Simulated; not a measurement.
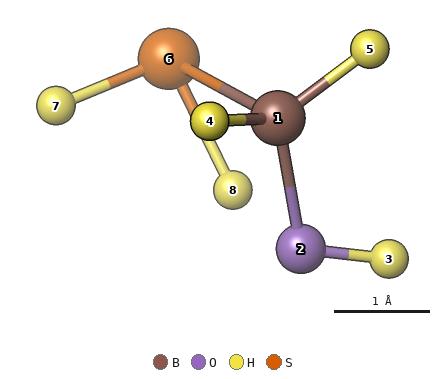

Figure 1. The input geometry (ball-and-stick view, seen at a tilt; atoms are numbered from 1 in the order of the input). Bond lengths as drawn: B–H 1.21 Å, B–O 1.52 Å, B–S 2.08 Å, H–O 0.97 Å and H–S 1.36 to 1.54 Å.

# Molecular dynamics, with input and output: BH$_{5}$SO (part 1 of 3)

BH$_{5}$SO, computed with RKS PBE0/cc-pVDZ.

It belongs to a series of runs on one base structure; here: dynamics from the highest image of the converged band. Figures and captions count atoms from 1; the log counts them from 0 in places.

Input
```yaml
crystal:
  periodic: [false, false, false]
  atoms:
    - { symbol: B, position_ang: [0.062698, 0.237309, 0.266942] }
    - { symbol: O, position_ang: [-0.219522, -0.281574, 1.672234] }
    - { symbol: H, position_ang: [-1.078809, -0.721881, 1.709015] }
    - { symbol: H, position_ang: [1.198855, 0.041723, -0.089713] }
    - { symbol: H, position_ang: [-0.8481, 0.079376, -0.516139] }
    - { symbol: S, position_ang: [-0.082499, 2.224301, 0.863964] }
    - { symbol: H, position_ang: [1.202231, 2.377509, 1.268126] }
    - { symbol: H, position_ang: [-0.342553, 1.071539, 1.846272] }
basis:
  gaussian: { orbitals: cc-pVDZ }
hamiltonian:
  xc: pbe0
md:
  timestep: 0.5
  n_steps: 200
  ensemble: nve
  temperature: 100.0
  initial_velocities: maxwell_boltzmann
  seed: 5319
```

Machine: 1 thread of Arm Neoverse V2, 24 GiB of memory available, shared host.

Run as:
```bash
dft run input.yaml --threads 1 --pin off --max-ram 2048MiB --backend cpu --events-out ev --progress --plain --runs-dir out
```

Log
```
Engine: dft, aarch64-unknown-linux-gnu
Functional definition: PBE0
  parameter a = 0.25
  parameter kappa = 0.804
  parameter beta = 0.06672455060314922
  exchange = (1 - a)*pbe_x(kappa = kappa, mu = beta*pi^2/3) + a*exact_x
  correlation = pbe_c(beta = beta)
767 factors; integrals over basis functions are off by at most 3.8e-4 eV
mean field evaluation 1: about -13630.0111 eV, gradient 4.0e1 eV
mean field evaluation 2: about -13625.5000 eV, gradient 6.3e1 eV
mean field evaluation 4: about -13633.2202 eV, gradient 1.7e0 eV
mean field evaluation 8: about -13633.2576 eV, gradient 1.3e-1 eV
mean field evaluation 16: about -13633.2576 eV, gradient 1.4e-5 eV
mean field -13633.25764373 eV, -501.0129774531 hartree, gradient 1.4e-5 eV, S^2 0.000000; 0 other end points of the search recorded, 0 dependent functions left out
the calculation of the forces begins
reference -13633.25766593 eV, -501.0129782690 hartree; 17, 17 occupied and 54, 54 virtual orbitals, 767 factors
md step     0: t =     0.00 fs  T =   100.0 K  F+E_penalty+E_count = -13633.25764373 eV  E_kin = 0.077556 eV  conserved = -13633.18008773 eV  (26 SCF iters)
these checks for a lower state are left out or cut short: starts, cluster_reference, orbital_swaps, neighbouring_geometries, increment
767 factors; integrals over basis functions are off by at most 3.8e-4 eV
mean field -13633.25524297 eV, -501.0128892269 hartree, gradient 8.7e-6 eV, S^2 0.000000; 0 other end points of the search recorded, 0 dependent functions left out
the calculation of the forces begins
reference -13633.25526515 eV, -501.0128900418 hartree; 17, 17 occupied and 54, 54 virtual orbitals, 767 factors
md step     1: t =     0.50 fs  T =    97.0 K  F+E_penalty+E_count = -13633.25524297 eV  E_kin = 0.075201 eV  conserved = -13633.18004214 eV  (31 SCF iters)
[... from here on the SCF iterations and repeated set-up lines of each step are left out, up to the last step ...]
md step     2: t =     1.00 fs  T =    89.3 K  F+E_penalty+E_count = -13633.24915344 eV  E_kin = 0.069247 eV  conserved = -13633.17990651 eV  (31 SCF iters)
md step     3: t =     1.50 fs  T =    79.6 K  F+E_penalty+E_count = -13633.24150114 eV  E_kin = 0.061761 eV  conserved = -13633.17974016 eV  (30 SCF iters)
md step     4: t =     2.00 fs  T =    71.2 K  F+E_penalty+E_count = -13633.23486721 eV  E_kin = 0.055245 eV  conserved = -13633.17962223 eV  (30 SCF iters)
md step     5: t =     2.50 fs  T =    66.4 K  F+E_penalty+E_count = -13633.23108131 eV  E_kin = 0.051478 eV  conserved = -13633.17960328 eV  (29 SCF iters)
md step     6: t =     3.00 fs  T =    65.5 K  F+E_penalty+E_count = -13633.23045420 eV  E_kin = 0.050781 eV  conserved = -13633.17967333 eV  (30 SCF iters)
md step     7: t =     3.50 fs  T =    67.2 K  F+E_penalty+E_count = -13633.23191962 eV  E_kin = 0.052145 eV  conserved = -13633.17977422 eV  (29 SCF iters)
md step     8: t =     4.00 fs  T =    69.7 K  F+E_penalty+E_count = -13633.23390794 eV  E_kin = 0.054065 eV  conserved = -13633.17984312 eV  (29 SCF iters)
md step     9: t =     4.50 fs  T =    71.5 K  F+E_penalty+E_count = -13633.23531264 eV  E_kin = 0.055464 eV  conserved = -13633.17984856 eV  (29 SCF iters)
md step    10: t =     5.00 fs  T =    72.5 K  F+E_penalty+E_count = -13633.23599705 eV  E_kin = 0.056198 eV  conserved = -13633.17979864 eV  (29 SCF iters)
md step    11: t =     5.50 fs  T =    73.5 K  F+E_penalty+E_count = -13633.23670634 eV  E_kin = 0.056983 eV  conserved = -13633.17972293 eV  (29 SCF iters)
md step    12: t =     6.00 fs  T =    76.0 K  F+E_penalty+E_count = -13633.23860997 eV  E_kin = 0.058955 eV  conserved = -13633.17965521 eV  (30 SCF iters)
md step    13: t =     6.50 fs  T =    81.4 K  F+E_penalty+E_count = -13633.24277196 eV  E_kin = 0.063152 eV  conserved = -13633.17961966 eV  (30 SCF iters)
md step    14: t =     7.00 fs  T =    90.4 K  F+E_penalty+E_count = -13633.24977126 eV  E_kin = 0.070147 eV  conserved = -13633.17962388 eV  (30 SCF iters)
md step    15: t =     7.50 fs  T =   103.0 K  F+E_penalty+E_count = -13633.25957726 eV  E_kin = 0.079918 eV  conserved = -13633.17965934 eV  (30 SCF iters)
md step    16: t =     8.00 fs  T =   118.6 K  F+E_penalty+E_count = -13633.27169272 eV  E_kin = 0.091988 eV  conserved = -13633.17970429 eV  (29 SCF iters)
md step    17: t =     8.50 fs  T =   136.4 K  F+E_penalty+E_count = -13633.28551097 eV  E_kin = 0.105779 eV  conserved = -13633.17973222 eV  (24 SCF iters)
md step    18: t =     9.00 fs  T =   156.0 K  F+E_penalty+E_count = -13633.30074125 eV  E_kin = 0.121013 eV  conserved = -13633.17972846 eV  (29 SCF iters)
md step    19: t =     9.50 fs  T =   177.9 K  F+E_penalty+E_count = -13633.31764349 eV  E_kin = 0.137934 eV  conserved = -13633.17970942 eV  (28 SCF iters)
md step    20: t =    10.00 fs  T =   202.5 K  F+E_penalty+E_count = -13633.33678093 eV  E_kin = 0.157049 eV  conserved = -13633.17973149 eV  (28 SCF iters)
md step    21: t =    10.50 fs  T =   229.9 K  F+E_penalty+E_count = -13633.35818538 eV  E_kin = 0.178316 eV  conserved = -13633.17986945 eV  (29 SCF iters)
md step    22: t =    11.00 fs  T =   258.0 K  F+E_penalty+E_count = -13633.38028489 eV  E_kin = 0.200123 eV  conserved = -13633.18016172 eV  (28 SCF iters)
md step    23: t =    11.50 fs  T =   282.2 K  F+E_penalty+E_count = -13633.39940921 eV  E_kin = 0.218858 eV  conserved = -13633.18055096 eV  (28 SCF iters)
md step    24: t =    12.00 fs  T =   296.4 K  F+E_penalty+E_count = -13633.41072198 eV  E_kin = 0.229857 eV  conserved = -13633.18086483 eV  (29 SCF iters)
md step    25: t =    12.50 fs  T =   296.4 K  F+E_penalty+E_count = -13633.41078919 eV  E_kin = 0.229914 eV  conserved = -13633.18087539 eV  (28 SCF iters)
md step    26: t =    13.00 fs  T =   284.1 K  F+E_penalty+E_count = -13633.40080972 eV  E_kin = 0.220361 eV  conserved = -13633.18044901 eV  (28 SCF iters)
md step    27: t =    13.50 fs  T =   268.9 K  F+E_penalty+E_count = -13633.38826483 eV  E_kin = 0.208537 eV  conserved = -13633.17972773 eV  (28 SCF iters)
md step    28: t =    14.00 fs  T =   264.8 K  F+E_penalty+E_count = -13633.38450144 eV  E_kin = 0.205350 eV  conserved = -13633.17915181 eV  (29 SCF iters)
md step    29: t =    14.50 fs  T =   282.5 K  F+E_penalty+E_count = -13633.39823002 eV  E_kin = 0.219073 eV  conserved = -13633.17915710 eV  (28 SCF iters)
md step    30: t =    15.00 fs  T =   321.8 K  F+E_penalty+E_count = -13633.42934304 eV  E_kin = 0.249571 eV  conserved = -13633.17977226 eV  (28 SCF iters)
md step    31: t =    15.50 fs  T =   371.3 K  F+E_penalty+E_count = -13633.46855861 eV  E_kin = 0.287961 eV  conserved = -13633.18059769 eV  (28 SCF iters)
md step    32: t =    16.00 fs  T =   415.2 K  F+E_penalty+E_count = -13633.50316831 eV  E_kin = 0.321983 eV  conserved = -13633.18118511 eV  (29 SCF iters)
md step    33: t =    16.50 fs  T =   441.4 K  F+E_penalty+E_count = -13633.52369496 eV  E_kin = 0.342348 eV  conserved = -13633.18134647 eV  (28 SCF iters)
md step    34: t =    17.00 fs  T =   445.9 K  F+E_penalty+E_count = -13633.52699821 eV  E_kin = 0.345855 eV  conserved = -13633.18114321 eV  (25 SCF iters)
md step    35: t =    17.50 fs  T =   431.9 K  F+E_penalty+E_count = -13633.51567644 eV  E_kin = 0.334950 eV  conserved = -13633.18072635 eV  (28 SCF iters)
md step    36: t =    18.00 fs  T =   407.1 K  F+E_penalty+E_count = -13633.49592004 eV  E_kin = 0.315692 eV  conserved = -13633.18022772 eV  (29 SCF iters)
md step    37: t =    18.50 fs  T =   381.3 K  F+E_penalty+E_count = -13633.47544000 eV  E_kin = 0.295696 eV  conserved = -13633.17974413 eV  (29 SCF iters)
md step    38: t =    19.00 fs  T =   364.2 K  F+E_penalty+E_count = -13633.46183755 eV  E_kin = 0.282480 eV  conserved = -13633.17935744 eV  (30 SCF iters)
md step    39: t =    19.50 fs  T =   363.7 K  F+E_penalty+E_count = -13633.46121299 eV  E_kin = 0.282070 eV  conserved = -13633.17914348 eV  (30 SCF iters)
md step    40: t =    20.00 fs  T =   383.9 K  F+E_penalty+E_count = -13633.47692397 eV  E_kin = 0.297762 eV  conserved = -13633.17916184 eV  (28 SCF iters)
md step    41: t =    20.50 fs  T =   424.5 K  F+E_penalty+E_count = -13633.50865137 eV  E_kin = 0.329205 eV  conserved = -13633.17944611 eV  (29 SCF iters)
md step    42: t =    21.00 fs  T =   479.6 K  F+E_penalty+E_count = -13633.55193359 eV  E_kin = 0.371931 eV  conserved = -13633.18000296 eV  (28 SCF iters)
md step    43: t =    21.50 fs  T =   538.2 K  F+E_penalty+E_count = -13633.59821429 eV  E_kin = 0.417415 eV  conserved = -13633.18079890 eV  (29 SCF iters)
md step    44: t =    22.00 fs  T =   585.3 K  F+E_penalty+E_count = -13633.63565186 eV  E_kin = 0.453956 eV  conserved = -13633.18169634 eV  (29 SCF iters)
md step    45: t =    22.50 fs  T =   605.1 K  F+E_penalty+E_count = -13633.65162487 eV  E_kin = 0.469274 eV  conserved = -13633.18235088 eV  (28 SCF iters)
md step    46: t =    23.00 fs  T =   588.0 K  F+E_penalty+E_count = -13633.63822929 eV  E_kin = 0.456011 eV  conserved = -13633.18221856 eV  (28 SCF iters)
md step    47: t =    23.50 fs  T =   540.5 K  F+E_penalty+E_count = -13633.60012266 eV  E_kin = 0.419178 eV  conserved = -13633.18094491 eV  (29 SCF iters)
md step    48: t =    24.00 fs  T =   489.3 K  F+E_penalty+E_count = -13633.55858537 eV  E_kin = 0.379499 eV  conserved = -13633.17908593 eV  (29 SCF iters)
md step    49: t =    24.50 fs  T =   469.3 K  F+E_penalty+E_count = -13633.54211759 eV  E_kin = 0.363974 eV  conserved = -13633.17814358 eV  (28 SCF iters)
md step    50: t =    25.00 fs  T =   497.1 K  F+E_penalty+E_count = -13633.56462563 eV  E_kin = 0.385542 eV  conserved = -13633.17908398 eV  (28 SCF iters)
md step    51: t =    25.50 fs  T =   555.7 K  F+E_penalty+E_count = -13633.61205482 eV  E_kin = 0.430975 eV  conserved = -13633.18107953 eV  (28 SCF iters)
md step    52: t =    26.00 fs  T =   608.0 K  F+E_penalty+E_count = -13633.65408065 eV  E_kin = 0.471571 eV  conserved = -13633.18250923 eV  (25 SCF iters)
md step    53: t =    26.50 fs  T =   625.3 K  F+E_penalty+E_count = -13633.66759667 eV  E_kin = 0.484982 eV  conserved = -13633.18261496 eV  (29 SCF iters)
md step    54: t =    27.00 fs  T =   602.4 K  F+E_penalty+E_count = -13633.64894217 eV  E_kin = 0.467227 eV  conserved = -13633.18171479 eV  (29 SCF iters)
md step    55: t =    27.50 fs  T =   554.2 K  F+E_penalty+E_count = -13633.61031785 eV  E_kin = 0.429817 eV  conserved = -13633.18050074 eV  (28 SCF iters)
md step    56: t =    28.00 fs  T =   503.1 K  F+E_penalty+E_count = -13633.56967795 eV  E_kin = 0.390164 eV  conserved = -13633.17951360 eV  (29 SCF iters)
md step    57: t =    28.50 fs  T =   468.3 K  F+E_penalty+E_count = -13633.54220420 eV  E_kin = 0.363209 eV  conserved = -13633.17899558 eV  (29 SCF iters)
md step    58: t =    29.00 fs  T =   460.6 K  F+E_penalty+E_count = -13633.53613881 eV  E_kin = 0.357195 eV  conserved = -13633.17894416 eV  (29 SCF iters)
md step    59: t =    29.50 fs  T =   481.2 K  F+E_penalty+E_count = -13633.55244078 eV  E_kin = 0.373194 eV  conserved = -13633.17924672 eV  (29 SCF iters)
md step    60: t =    30.00 fs  T =   524.2 K  F+E_penalty+E_count = -13633.58633341 eV  E_kin = 0.406526 eV  conserved = -13633.17980789 eV  (29 SCF iters)
md step    61: t =    30.50 fs  T =   578.0 K  F+E_penalty+E_count = -13633.62885544 eV  E_kin = 0.448268 eV  conserved = -13633.18058724 eV  (29 SCF iters)
md step    62: t =    31.00 fs  T =   627.0 K  F+E_penalty+E_count = -13633.66782754 eV  E_kin = 0.486311 eV  conserved = -13633.18151694 eV  (29 SCF iters)
md step    63: t =    31.50 fs  T =   653.8 K  F+E_penalty+E_count = -13633.68940567 eV  E_kin = 0.507063 eV  conserved = -13633.18234266 eV  (29 SCF iters)
md step    64: t =    32.00 fs  T =   644.5 K  F+E_penalty+E_count = -13633.68240265 eV  E_kin = 0.499861 eV  conserved = -13633.18254128 eV  (29 SCF iters)
md step    65: t =    32.50 fs  T =   598.9 K  F+E_penalty+E_count = -13633.64611408 eV  E_kin = 0.464513 eV  conserved = -13633.18160127 eV  (29 SCF iters)
md step    66: t =    33.00 fs  T =   537.9 K  F+E_penalty+E_count = -13633.59692040 eV  E_kin = 0.417141 eV  conserved = -13633.17977924 eV  (29 SCF iters)
md step    67: t =    33.50 fs  T =   495.9 K  F+E_penalty+E_count = -13633.56306404 eV  E_kin = 0.384584 eV  conserved = -13633.17847971 eV  (28 SCF iters)
md step    68: t =    34.00 fs  T =   496.2 K  F+E_penalty+E_count = -13633.56387115 eV  E_kin = 0.384868 eV  conserved = -13633.17900270 eV  (29 SCF iters)
md step    69: t =    34.50 fs  T =   529.7 K  F+E_penalty+E_count = -13633.59164170 eV  E_kin = 0.410784 eV  conserved = -13633.18085722 eV  (28 SCF iters)
md step    70: t =    35.00 fs  T =   562.5 K  F+E_penalty+E_count = -13633.61857053 eV  E_kin = 0.436218 eV  conserved = -13633.18235242 eV  (25 SCF iters)
md step    71: t =    35.50 fs  T =   565.2 K  F+E_penalty+E_count = -13633.62084737 eV  E_kin = 0.438319 eV  conserved = -13633.18252841 eV  (28 SCF iters)
md step    72: t =    36.00 fs  T =   531.1 K  F+E_penalty+E_count = -13633.59359410 eV  E_kin = 0.411907 eV  conserved = -13633.18168708 eV  (28 SCF iters)
md step    73: t =    36.50 fs  T =   473.4 K  F+E_penalty+E_count = -13633.54775284 eV  E_kin = 0.367158 eV  conserved = -13633.18059439 eV  (29 SCF iters)
md step    74: t =    37.00 fs  T =   411.8 K  F+E_penalty+E_count = -13633.49916241 eV  E_kin = 0.319395 eV  conserved = -13633.17976746 eV  (29 SCF iters)
md step    75: t =    37.50 fs  T =   362.5 K  F+E_penalty+E_count = -13633.46045664 eV  E_kin = 0.281129 eV  conserved = -13633.17932728 eV  (29 SCF iters)
md step    76: t =    38.00 fs  T =   334.6 K  F+E_penalty+E_count = -13633.43864878 eV  E_kin = 0.259465 eV  conserved = -13633.17918367 eV  (29 SCF iters)
md step    77: t =    38.50 fs  T =   331.1 K  F+E_penalty+E_count = -13633.43606906 eV  E_kin = 0.256820 eV  conserved = -13633.17924907 eV  (29 SCF iters)
md step    78: t =    39.00 fs  T =   350.8 K  F+E_penalty+E_count = -13633.45156110 eV  E_kin = 0.272033 eV  conserved = -13633.17952803 eV  (30 SCF iters)
md step    79: t =    39.50 fs  T =   387.4 K  F+E_penalty+E_count = -13633.48052789 eV  E_kin = 0.300451 eV  conserved = -13633.18007713 eV  (29 SCF iters)
md step    80: t =    40.00 fs  T =   430.0 K  F+E_penalty+E_count = -13633.51436538 eV  E_kin = 0.333480 eV  conserved = -13633.18088543 eV  (29 SCF iters)
md step    81: t =    40.50 fs  T =   463.3 K  F+E_penalty+E_count = -13633.54106489 eV  E_kin = 0.359339 eV  conserved = -13633.18172578 eV  (28 SCF iters)
md step    82: t =    41.00 fs  T =   473.2 K  F+E_penalty+E_count = -13633.54909583 eV  E_kin = 0.367012 eV  conserved = -13633.18208405 eV  (29 SCF iters)
md step    83: t =    41.50 fs  T =   456.2 K  F+E_penalty+E_count = -13633.53518704 eV  E_kin = 0.353779 eV  conserved = -13633.18140826 eV  (29 SCF iters)
md step    84: t =    42.00 fs  T =   427.9 K  F+E_penalty+E_count = -13633.51170222 eV  E_kin = 0.331883 eV  conserved = -13633.17981912 eV  (28 SCF iters)
md step    85: t =    42.50 fs  T =   418.9 K  F+E_penalty+E_count = -13633.50345119 eV  E_kin = 0.324875 eV  conserved = -13633.17857631 eV  (29 SCF iters)
md step    86: t =    43.00 fs  T =   451.1 K  F+E_penalty+E_count = -13633.52884840 eV  E_kin = 0.349825 eV  conserved = -13633.17902375 eV  (28 SCF iters)
md step    87: t =    43.50 fs  T =   516.1 K  F+E_penalty+E_count = -13633.58114720 eV  E_kin = 0.400295 eV  conserved = -13633.18085176 eV  (29 SCF iters)
md step    88: t =    44.00 fs  T =   580.9 K  F+E_penalty+E_count = -13633.63294216 eV  E_kin = 0.450530 eV  conserved = -13633.18241265 eV  (24 SCF iters)
md step    89: t =    44.50 fs  T =   615.0 K  F+E_penalty+E_count = -13633.65958592 eV  E_kin = 0.476933 eV  conserved = -13633.18265256 eV  (28 SCF iters)
md step    90: t =    45.00 fs  T =   610.5 K  F+E_penalty+E_count = -13633.65528445 eV  E_kin = 0.473449 eV  conserved = -13633.18183590 eV  (28 SCF iters)
md step    91: t =    45.50 fs  T =   579.9 K  F+E_penalty+E_count = -13633.63052079 eV  E_kin = 0.449750 eV  conserved = -13633.18077057 eV  (29 SCF iters)
md step    92: t =    46.00 fs  T =   542.4 K  F+E_penalty+E_count = -13633.60063281 eV  E_kin = 0.420640 eV  conserved = -13633.17999263 eV  (29 SCF iters)
md step    93: t =    46.50 fs  T =   513.0 K  F+E_penalty+E_count = -13633.57746226 eV  E_kin = 0.397868 eV  conserved = -13633.17959466 eV  (29 SCF iters)
md step    94: t =    47.00 fs  T =   500.1 K  F+E_penalty+E_count = -13633.56732428 eV  E_kin = 0.387861 eV  conserved = -13633.17946309 eV  (30 SCF iters)
md step    95: t =    47.50 fs  T =   506.4 K  F+E_penalty+E_count = -13633.57228596 eV  E_kin = 0.392764 eV  conserved = -13633.17952217 eV  (30 SCF iters)
md step    96: t =    48.00 fs  T =   530.5 K  F+E_penalty+E_count = -13633.59121767 eV  E_kin = 0.411415 eV  conserved = -13633.17980278 eV  (30 SCF iters)
md step    97: t =    48.50 fs  T =   566.2 K  F+E_penalty+E_count = -13633.61948023 eV  E_kin = 0.439113 eV  conserved = -13633.18036700 eV  (29 SCF iters)
md step    98: t =    49.00 fs  T =   602.3 K  F+E_penalty+E_count = -13633.64829149 eV  E_kin = 0.467119 eV  conserved = -13633.18117230 eV  (29 SCF iters)
md step    99: t =    49.50 fs  T =   623.9 K  F+E_penalty+E_count = -13633.66578798 eV  E_kin = 0.483850 eV  conserved = -13633.18193827 eV  (28 SCF iters)
md step   100: t =    50.00 fs  T =   618.2 K  F+E_penalty+E_count = -13633.66162559 eV  E_kin = 0.479488 eV  conserved = -13633.18213719 eV  (29 SCF iters)
md step   101: t =    50.50 fs  T =   584.7 K  F+E_penalty+E_count = -13633.63479158 eV  E_kin = 0.453455 eV  conserved = -13633.18133637 eV  (28 SCF iters)
md step   102: t =    51.00 fs  T =   540.6 K  F+E_penalty+E_count = -13633.59911499 eV  E_kin = 0.419237 eV  conserved = -13633.17987817 eV  (29 SCF iters)
md step   103: t =    51.50 fs  T =   513.3 K  F+E_penalty+E_count = -13633.57712851 eV  E_kin = 0.398111 eV  conserved = -13633.17901801 eV  (29 SCF iters)
md step   104: t =    52.00 fs  T =   518.5 K  F+E_penalty+E_count = -13633.58175823 eV  E_kin = 0.402108 eV  conserved = -13633.17965041 eV  (29 SCF iters)
md step   105: t =    52.50 fs  T =   545.2 K  F+E_penalty+E_count = -13633.60394363 eV  E_kin = 0.422854 eV  conserved = -13633.18108943 eV  (24 SCF iters)
md step   106: t =    53.00 fs  T =   567.6 K  F+E_penalty+E_count = -13633.62217856 eV  E_kin = 0.440207 eV  conserved = -13633.18197134 eV  (29 SCF iters)
```

Run time: the PBE0/cc-pVDZ dynamics run behind this (8 atoms in its input) took 6.8 min of wall time on one thread of Arm Neoverse V2. The machine was shared with other jobs. The program was a development build.
